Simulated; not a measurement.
**Molecular dynamics of CH5FO2Si (part 1 of 4)**

CH5FO2Si, computed with RKS PBE-D4/STO-3G.

It belongs to a series of runs on one base structure; here: dynamics from the start.

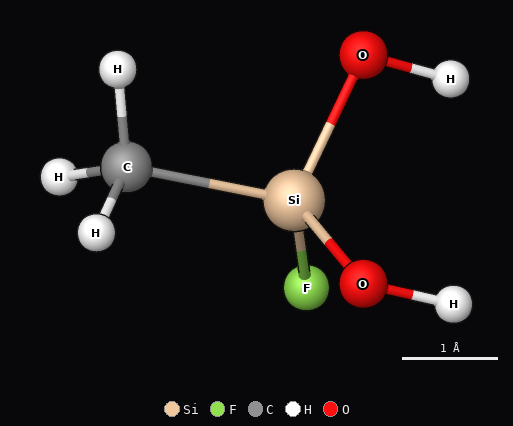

The structure as given in the input (ball-and-stick view, seen at a tilt). Bond lengths as drawn: C–H 1.10 Å, C–Si 1.88 Å, F–Si 1.65 Å, H–O 1.03 to 1.04 Å and O–Si 1.73 Å.

Input file:
```yaml
crystal:
  periodic: [false, false, false]
  atoms:
    - { symbol: Si, position_ang: [0.021224, -0.066493, -0.02693] }
    - { symbol: F, position_ang: [-0.143852, 0.125576, 1.607682] }
    - { symbol: C, position_ang: [1.79431, 0.006704, -0.638073] }
    - { symbol: H, position_ang: [2.203984, -1.006767, -0.779093] }
    - { symbol: H, position_ang: [1.849595, 0.533201, -1.605101] }
    - { symbol: H, position_ang: [2.447648, 0.540445, 0.0718] }
    - { symbol: O, position_ang: [-0.81787, 1.233711, -0.79098] }
    - { symbol: H, position_ang: [-1.744622, 1.227824, -0.330143] }
    - { symbol: O, position_ang: [-0.565238, -1.637798, -0.43232] }
    - { symbol: H, position_ang: [-1.52098, -1.652803, -0.035444] }
basis:
  gaussian: { orbitals: STO-3G }
hamiltonian:
  xc: pbe
  dispersion: d4
md:
  timestep: 1.0
  n_steps: 250
  ensemble: nve
  temperature: 50.0
  initial_velocities: maxwell_boltzmann
  seed: 433801
```

Command:
```bash
dft run input.yaml --threads 1 --pin off --max-ram 2048MiB --backend cpu --events-out ev --progress --plain --runs-dir out
```

Output:
```
Engine: dft, x86_64-unknown-linux-gnu
Functional definition: PBE
  parameter kappa = 0.804
  parameter beta = 0.06672455060314922
  exchange = pbe_x(kappa = kappa, mu = beta*pi^2/3)
  correlation = pbe_c(beta = beta)
488 factors; integrals over basis functions are off by at most 7.6e-6 eV
mean field evaluation 1: about -15591.2149 eV, gradient 3.3e1 eV
mean field evaluation 2: about -15587.2053 eV, gradient 5.0e1 eV
mean field evaluation 4: about -15594.9579 eV, gradient 2.2e0 eV
mean field evaluation 8: about -15594.9025 eV, gradient 3.8e-2 eV
mean field -15594.90250876 eV, -573.1020965923 hartree, gradient 3.1e-5 eV, S^2 0.000000; 0 other end points of the search recorded, 0 dependent functions left out
the calculation of the forces begins
reference -15594.90253068 eV, -573.1020973980 hartree; 25, 25 occupied and 9, 9 virtual orbitals, 488 factors
md step     0: t =     0.00 fs  T =    50.0 K  F+E_penalty+E_count = -15595.08940237 eV  E_kin = 0.051704 eV  conserved = -15595.03769837 eV  (23 SCF iters)
these checks for a lower state are left out or cut short: starts, cluster_reference, orbital_swaps, neighbouring_geometries, increment
488 factors; integrals over basis functions are off by at most 7.5e-6 eV
mean field evaluation 16: about -15594.9722 eV, gradient 4.1e-1 eV
mean field -15594.90027862 eV, -573.1020146361 hartree, gradient 1.4e-5 eV, S^2 0.000000; 0 other end points of the search recorded, 0 dependent functions left out
the calculation of the forces begins
reference -15594.90030055 eV, -573.1020154423 hartree; 25, 25 occupied and 9, 9 virtual orbitals, 488 factors
md step     1: t =     1.00 fs  T =    48.0 K  F+E_penalty+E_count = -15595.08713921 eV  E_kin = 0.049629 eV  conserved = -15595.03751064 eV  (27 SCF iters, 3 dispersion substeps)
[... from here on the SCF iterations and repeated set-up lines of each step are left out, up to the last step ...]
md step     2: t =     2.00 fs  T =    44.4 K  F+E_penalty+E_count = -15595.08311995 eV  E_kin = 0.045889 eV  conserved = -15595.03723050 eV  (21 SCF iters, 3 dispersion substeps)
md step     3: t =     3.00 fs  T =    42.6 K  F+E_penalty+E_count = -15595.08132551 eV  E_kin = 0.044042 eV  conserved = -15595.03728370 eV  (21 SCF iters, 3 dispersion substeps)
md step     4: t =     4.00 fs  T =    42.1 K  F+E_penalty+E_count = -15595.08108110 eV  E_kin = 0.043556 eV  conserved = -15595.03752465 eV  (20 SCF iters, 3 dispersion substeps)
md step     5: t =     5.00 fs  T =    40.2 K  F+E_penalty+E_count = -15595.07904007 eV  E_kin = 0.041525 eV  conserved = -15595.03751528 eV  (20 SCF iters, 3 dispersion substeps)
md step     6: t =     6.00 fs  T =    36.8 K  F+E_penalty+E_count = -15595.07532706 eV  E_kin = 0.038064 eV  conserved = -15595.03726273 eV  (20 SCF iters, 3 dispersion substeps)
md step     7: t =     7.00 fs  T =    35.2 K  F+E_penalty+E_count = -15595.07354637 eV  E_kin = 0.036388 eV  conserved = -15595.03715869 eV  (20 SCF iters, 3 dispersion substeps)
md step     8: t =     8.00 fs  T =    36.6 K  F+E_penalty+E_count = -15595.07517681 eV  E_kin = 0.037799 eV  conserved = -15595.03737768 eV  (20 SCF iters, 3 dispersion substeps)
md step     9: t =     9.00 fs  T =    38.1 K  F+E_penalty+E_count = -15595.07703623 eV  E_kin = 0.039414 eV  conserved = -15595.03762229 eV  (21 SCF iters, 3 dispersion substeps)
md step    10: t =    10.00 fs  T =    36.8 K  F+E_penalty+E_count = -15595.07562435 eV  E_kin = 0.038090 eV  conserved = -15595.03753464 eV  (20 SCF iters, 3 dispersion substeps)
md step    11: t =    11.00 fs  T =    33.8 K  F+E_penalty+E_count = -15595.07219259 eV  E_kin = 0.034927 eV  conserved = -15595.03726576 eV  (20 SCF iters, 3 dispersion substeps)
md step    12: t =    12.00 fs  T =    32.2 K  F+E_penalty+E_count = -15595.07052735 eV  E_kin = 0.033266 eV  conserved = -15595.03726173 eV  (20 SCF iters, 3 dispersion substeps)
md step    13: t =    13.00 fs  T =    32.1 K  F+E_penalty+E_count = -15595.07072430 eV  E_kin = 0.033223 eV  conserved = -15595.03750094 eV  (21 SCF iters, 3 dispersion substeps)
md step    14: t =    14.00 fs  T =    30.8 K  F+E_penalty+E_count = -15595.06944700 eV  E_kin = 0.031889 eV  conserved = -15595.03755806 eV  (21 SCF iters, 3 dispersion substeps)
md step    15: t =    15.00 fs  T =    27.6 K  F+E_penalty+E_count = -15595.06587238 eV  E_kin = 0.028538 eV  conserved = -15595.03733397 eV  (21 SCF iters, 3 dispersion substeps)
md step    16: t =    16.00 fs  T =    25.2 K  F+E_penalty+E_count = -15595.06319922 eV  E_kin = 0.026030 eV  conserved = -15595.03716873 eV  (21 SCF iters, 3 dispersion substeps)
md step    17: t =    17.00 fs  T =    25.6 K  F+E_penalty+E_count = -15595.06379737 eV  E_kin = 0.026484 eV  conserved = -15595.03731326 eV  (21 SCF iters, 3 dispersion substeps)
md step    18: t =    18.00 fs  T =    27.1 K  F+E_penalty+E_count = -15595.06556211 eV  E_kin = 0.027990 eV  conserved = -15595.03757175 eV  (21 SCF iters, 3 dispersion substeps)
md step    19: t =    19.00 fs  T =    26.3 K  F+E_penalty+E_count = -15595.06478952 eV  E_kin = 0.027222 eV  conserved = -15595.03756738 eV  (21 SCF iters, 3 dispersion substeps)
md step    20: t =    20.00 fs  T =    23.4 K  F+E_penalty+E_count = -15595.06154602 eV  E_kin = 0.024218 eV  conserved = -15595.03732765 eV  (21 SCF iters, 3 dispersion substeps)
md step    21: t =    21.00 fs  T =    21.2 K  F+E_penalty+E_count = -15595.05919868 eV  E_kin = 0.021933 eV  conserved = -15595.03726603 eV  (23 SCF iters, 3 dispersion substeps)
md step    22: t =    22.00 fs  T =    20.5 K  F+E_penalty+E_count = -15595.05863863 eV  E_kin = 0.021169 eV  conserved = -15595.03747010 eV  (21 SCF iters, 3 dispersion substeps)
md step    23: t =    23.00 fs  T =    18.8 K  F+E_penalty+E_count = -15595.05702672 eV  E_kin = 0.019456 eV  conserved = -15595.03757060 eV  (22 SCF iters, 3 dispersion substeps)
md step    24: t =    24.00 fs  T =    15.0 K  F+E_penalty+E_count = -15595.05292662 eV  E_kin = 0.015536 eV  conserved = -15595.03739060 eV  (21 SCF iters, 3 dispersion substeps)
md step    25: t =    25.00 fs  T =    11.3 K  F+E_penalty+E_count = -15595.04891312 eV  E_kin = 0.011725 eV  conserved = -15595.03718808 eV  (20 SCF iters, 3 dispersion substeps)
md step    26: t =    26.00 fs  T =    10.3 K  F+E_penalty+E_count = -15595.04791820 eV  E_kin = 0.010675 eV  conserved = -15595.03724284 eV  (20 SCF iters, 3 dispersion substeps)
md step    27: t =    27.00 fs  T =    11.3 K  F+E_penalty+E_count = -15595.04916010 eV  E_kin = 0.011696 eV  conserved = -15595.03746370 eV  (21 SCF iters, 3 dispersion substeps)
md step    28: t =    28.00 fs  T =    11.6 K  F+E_penalty+E_count = -15595.04948960 eV  E_kin = 0.011976 eV  conserved = -15595.03751351 eV  (21 SCF iters, 3 dispersion substeps)
md step    29: t =    29.00 fs  T =    10.5 K  F+E_penalty+E_count = -15595.04821052 eV  E_kin = 0.010880 eV  conserved = -15595.03733033 eV  (21 SCF iters, 3 dispersion substeps)
md step    30: t =    30.00 fs  T =    10.3 K  F+E_penalty+E_count = -15595.04787606 eV  E_kin = 0.010623 eV  conserved = -15595.03725264 eV  (20 SCF iters, 3 dispersion substeps)
md step    31: t =    31.00 fs  T =    11.7 K  F+E_penalty+E_count = -15595.04956811 eV  E_kin = 0.012143 eV  conserved = -15595.03742498 eV  (21 SCF iters, 3 dispersion substeps)
md step    32: t =    32.00 fs  T =    12.9 K  F+E_penalty+E_count = -15595.05086930 eV  E_kin = 0.013315 eV  conserved = -15595.03755404 eV  (20 SCF iters, 3 dispersion substeps)
md step    33: t =    33.00 fs  T =    12.1 K  F+E_penalty+E_count = -15595.04991202 eV  E_kin = 0.012473 eV  conserved = -15595.03743884 eV  (21 SCF iters, 3 dispersion substeps)
md step    34: t =    34.00 fs  T =    10.7 K  F+E_penalty+E_count = -15595.04831100 eV  E_kin = 0.011050 eV  conserved = -15595.03726052 eV  (20 SCF iters, 3 dispersion substeps)
md step    35: t =    35.00 fs  T =    11.0 K  F+E_penalty+E_count = -15595.04863308 eV  E_kin = 0.011359 eV  conserved = -15595.03727446 eV  (20 SCF iters, 3 dispersion substeps)
md step    36: t =    36.00 fs  T =    12.8 K  F+E_penalty+E_count = -15595.05068555 eV  E_kin = 0.013237 eV  conserved = -15595.03744861 eV  (21 SCF iters, 3 dispersion substeps)
md step    37: t =    37.00 fs  T =    14.0 K  F+E_penalty+E_count = -15595.05200183 eV  E_kin = 0.014496 eV  conserved = -15595.03750560 eV  (21 SCF iters, 3 dispersion substeps)
md step    38: t =    38.00 fs  T =    14.0 K  F+E_penalty+E_count = -15595.05180320 eV  E_kin = 0.014447 eV  conserved = -15595.03735621 eV  (20 SCF iters, 3 dispersion substeps)
md step    39: t =    39.00 fs  T =    14.4 K  F+E_penalty+E_count = -15595.05217166 eV  E_kin = 0.014894 eV  conserved = -15595.03727718 eV  (20 SCF iters, 3 dispersion substeps)
md step    40: t =    40.00 fs  T =    16.2 K  F+E_penalty+E_count = -15595.05419585 eV  E_kin = 0.016776 eV  conserved = -15595.03741970 eV  (21 SCF iters, 3 dispersion substeps)
md step    41: t =    41.00 fs  T =    17.7 K  F+E_penalty+E_count = -15595.05588085 eV  E_kin = 0.018343 eV  conserved = -15595.03753807 eV  (21 SCF iters, 3 dispersion substeps)
md step    42: t =    42.00 fs  T =    17.5 K  F+E_penalty+E_count = -15595.05552132 eV  E_kin = 0.018077 eV  conserved = -15595.03744440 eV  (21 SCF iters, 3 dispersion substeps)
md step    43: t =    43.00 fs  T =    16.6 K  F+E_penalty+E_count = -15595.05443093 eV  E_kin = 0.017144 eV  conserved = -15595.03728718 eV  (21 SCF iters, 3 dispersion substeps)
md step    44: t =    44.00 fs  T =    17.0 K  F+E_penalty+E_count = -15595.05488084 eV  E_kin = 0.017592 eV  conserved = -15595.03728886 eV  (23 SCF iters, 3 dispersion substeps)
md step    45: t =    45.00 fs  T =    18.8 K  F+E_penalty+E_count = -15595.05685979 eV  E_kin = 0.019429 eV  conserved = -15595.03743077 eV  (21 SCF iters, 3 dispersion substeps)
md step    46: t =    46.00 fs  T =    20.2 K  F+E_penalty+E_count = -15595.05836438 eV  E_kin = 0.020887 eV  conserved = -15595.03747715 eV  (21 SCF iters, 3 dispersion substeps)
md step    47: t =    47.00 fs  T =    20.7 K  F+E_penalty+E_count = -15595.05877755 eV  E_kin = 0.021434 eV  conserved = -15595.03734388 eV  (21 SCF iters, 3 dispersion substeps)
md step    48: t =    48.00 fs  T =    21.9 K  F+E_penalty+E_count = -15595.05996377 eV  E_kin = 0.022687 eV  conserved = -15595.03727702 eV  (20 SCF iters, 3 dispersion substeps)
md step    49: t =    49.00 fs  T =    24.6 K  F+E_penalty+E_count = -15595.06283034 eV  E_kin = 0.025412 eV  conserved = -15595.03741880 eV  (21 SCF iters, 3 dispersion substeps)
md step    50: t =    50.00 fs  T =    26.9 K  F+E_penalty+E_count = -15595.06538774 eV  E_kin = 0.027853 eV  conserved = -15595.03753483 eV  (22 SCF iters, 3 dispersion substeps)
md step    51: t =    51.00 fs  T =    27.6 K  F+E_penalty+E_count = -15595.06595675 eV  E_kin = 0.028507 eV  conserved = -15595.03744961 eV  (21 SCF iters, 3 dispersion substeps)
md step    52: t =    52.00 fs  T =    27.5 K  F+E_penalty+E_count = -15595.06570733 eV  E_kin = 0.028394 eV  conserved = -15595.03731333 eV  (21 SCF iters, 3 dispersion substeps)
md step    53: t =    53.00 fs  T =    28.3 K  F+E_penalty+E_count = -15595.06660175 eV  E_kin = 0.029276 eV  conserved = -15595.03732624 eV  (20 SCF iters, 3 dispersion substeps)
md step    54: t =    54.00 fs  T =    30.0 K  F+E_penalty+E_count = -15595.06847136 eV  E_kin = 0.031015 eV  conserved = -15595.03745628 eV  (20 SCF iters, 3 dispersion substeps)
md step    55: t =    55.00 fs  T =    30.9 K  F+E_penalty+E_count = -15595.06948400 eV  E_kin = 0.031998 eV  conserved = -15595.03748573 eV  (26 SCF iters, 3 dispersion substeps)
md step    56: t =    56.00 fs  T =    30.9 K  F+E_penalty+E_count = -15595.06927617 eV  E_kin = 0.031932 eV  conserved = -15595.03734433 eV  (20 SCF iters, 3 dispersion substeps)
md step    57: t =    57.00 fs  T =    31.5 K  F+E_penalty+E_count = -15595.06983518 eV  E_kin = 0.032557 eV  conserved = -15595.03727803 eV  (20 SCF iters, 3 dispersion substeps)
md step    58: t =    58.00 fs  T =    33.5 K  F+E_penalty+E_count = -15595.07203725 eV  E_kin = 0.034603 eV  conserved = -15595.03743384 eV  (20 SCF iters, 3 dispersion substeps)
md step    59: t =    59.00 fs  T =    34.9 K  F+E_penalty+E_count = -15595.07368496 eV  E_kin = 0.036126 eV  conserved = -15595.03755894 eV  (21 SCF iters, 3 dispersion substeps)
md step    60: t =    60.00 fs  T =    34.4 K  F+E_penalty+E_count = -15595.07299115 eV  E_kin = 0.035536 eV  conserved = -15595.03745471 eV  (22 SCF iters, 3 dispersion substeps)
md step    61: t =    61.00 fs  T =    33.0 K  F+E_penalty+E_count = -15595.07140102 eV  E_kin = 0.034103 eV  conserved = -15595.03729819 eV  (21 SCF iters, 3 dispersion substeps)
md step    62: t =    62.00 fs  T =    32.7 K  F+E_penalty+E_count = -15595.07117083 eV  E_kin = 0.033853 eV  conserved = -15595.03731774 eV  (20 SCF iters, 3 dispersion substeps)
md step    63: t =    63.00 fs  T =    33.4 K  F+E_penalty+E_count = -15595.07203689 eV  E_kin = 0.034570 eV  conserved = -15595.03746668 eV  (20 SCF iters, 3 dispersion substeps)
md step    64: t =    64.00 fs  T =    33.2 K  F+E_penalty+E_count = -15595.07187958 eV  E_kin = 0.034382 eV  conserved = -15595.03749728 eV  (21 SCF iters, 3 dispersion substeps)
md step    65: t =    65.00 fs  T =    31.9 K  F+E_penalty+E_count = -15595.07032093 eV  E_kin = 0.032996 eV  conserved = -15595.03732522 eV  (21 SCF iters, 3 dispersion substeps)
md step    66: t =    66.00 fs  T =    31.5 K  F+E_penalty+E_count = -15595.06981210 eV  E_kin = 0.032588 eV  conserved = -15595.03722455 eV  (23 SCF iters, 3 dispersion substeps)
md step    67: t =    67.00 fs  T =    33.2 K  F+E_penalty+E_count = -15595.07171534 eV  E_kin = 0.034315 eV  conserved = -15595.03740042 eV  (20 SCF iters, 3 dispersion substeps)
md step    68: t =    68.00 fs  T =    34.8 K  F+E_penalty+E_count = -15595.07353384 eV  E_kin = 0.035948 eV  conserved = -15595.03758568 eV  (21 SCF iters, 3 dispersion substeps)
md step    69: t =    69.00 fs  T =    34.0 K  F+E_penalty+E_count = -15595.07262977 eV  E_kin = 0.035132 eV  conserved = -15595.03749736 eV  (21 SCF iters, 3 dispersion substeps)
md step    70: t =    70.00 fs  T =    31.8 K  F+E_penalty+E_count = -15595.07020967 eV  E_kin = 0.032905 eV  conserved = -15595.03730421 eV  (20 SCF iters, 3 dispersion substeps)
md step    71: t =    71.00 fs  T =    30.7 K  F+E_penalty+E_count = -15595.06903020 eV  E_kin = 0.031722 eV  conserved = -15595.03730785 eV  (20 SCF iters, 3 dispersion substeps)
md step    72: t =    72.00 fs  T =    30.5 K  F+E_penalty+E_count = -15595.06906108 eV  E_kin = 0.031575 eV  conserved = -15595.03748649 eV  (21 SCF iters, 3 dispersion substeps)
md step    73: t =    73.00 fs  T =    29.2 K  F+E_penalty+E_count = -15595.06776160 eV  E_kin = 0.030219 eV  conserved = -15595.03754262 eV  (21 SCF iters, 3 dispersion substeps)
md step    74: t =    74.00 fs  T =    26.2 K  F+E_penalty+E_count = -15595.06440304 eV  E_kin = 0.027067 eV  conserved = -15595.03733573 eV  (21 SCF iters, 3 dispersion substeps)
md step    75: t =    75.00 fs  T =    24.0 K  F+E_penalty+E_count = -15595.06198338 eV  E_kin = 0.024828 eV  conserved = -15595.03715587 eV  (21 SCF iters, 3 dispersion substeps)
md step    76: t =    76.00 fs  T =    24.9 K  F+E_penalty+E_count = -15595.06302432 eV  E_kin = 0.025719 eV  conserved = -15595.03730556 eV  (20 SCF iters, 3 dispersion substeps)
md step    77: t =    77.00 fs  T =    26.9 K  F+E_penalty+E_count = -15595.06540285 eV  E_kin = 0.027849 eV  conserved = -15595.03755414 eV  (21 SCF iters, 3 dispersion substeps)
md step    78: t =    78.00 fs  T =    27.1 K  F+E_penalty+E_count = -15595.06557761 eV  E_kin = 0.028057 eV  conserved = -15595.03752074 eV  (21 SCF iters, 3 dispersion substeps)
md step    79: t =    79.00 fs  T =    25.8 K  F+E_penalty+E_count = -15595.06394790 eV  E_kin = 0.026642 eV  conserved = -15595.03730578 eV  (21 SCF iters, 3 dispersion substeps)
md step    80: t =    80.00 fs  T =    25.4 K  F+E_penalty+E_count = -15595.06354138 eV  E_kin = 0.026265 eV  conserved = -15595.03727672 eV  (20 SCF iters, 3 dispersion substeps)
md step    81: t =    81.00 fs  T =    26.4 K  F+E_penalty+E_count = -15595.06476987 eV  E_kin = 0.027279 eV  conserved = -15595.03749042 eV  (21 SCF iters, 3 dispersion substeps)
md step    82: t =    82.00 fs  T =    26.1 K  F+E_penalty+E_count = -15595.06457258 eV  E_kin = 0.026952 eV  conserved = -15595.03762070 eV  (21 SCF iters, 3 dispersion substeps)
md step    83: t =    83.00 fs  T =    22.9 K  F+E_penalty+E_count = -15595.06114636 eV  E_kin = 0.023717 eV  conserved = -15595.03742947 eV  (27 SCF iters, 3 dispersion substeps)
```

Cost: the PBE-D4/STO-3G dynamics run behind this (10 atoms in its input) took 3.8 min of wall time on one thread of Intel Xeon 6975P-C (Granite Rapids), with a peak memory of 0.11 GiB. The host was shared with other jobs. The program was a development build.
